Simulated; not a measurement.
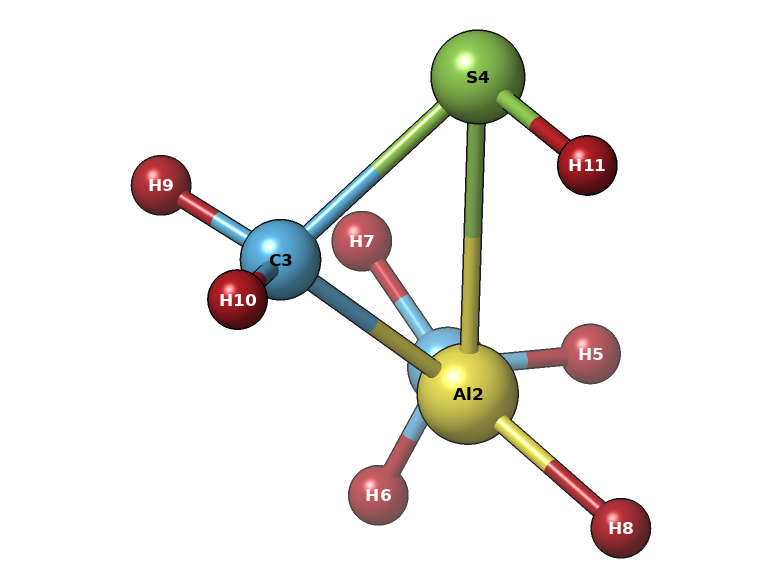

C1 lies behind Al2. The molecule seen nearly along the Al2–C1 bond, Al2 in front. Distant atoms are faded towards the background colour. Computed geometry: PBE0-D4/def2-TZVP optimisation.

What is the torsion angle S4–Al2–C1–H5? The sign is positive where the front bond must turn clockwise to cover the back bond.

87°, about perpendicular.

Cost: the PBE0-D4/def2-TZVP relaxation behind this (11 atoms in its input) took 55 s (wall time) on 2 threads of Arm Neoverse V1. The host was shared with other jobs. The program was a development build.
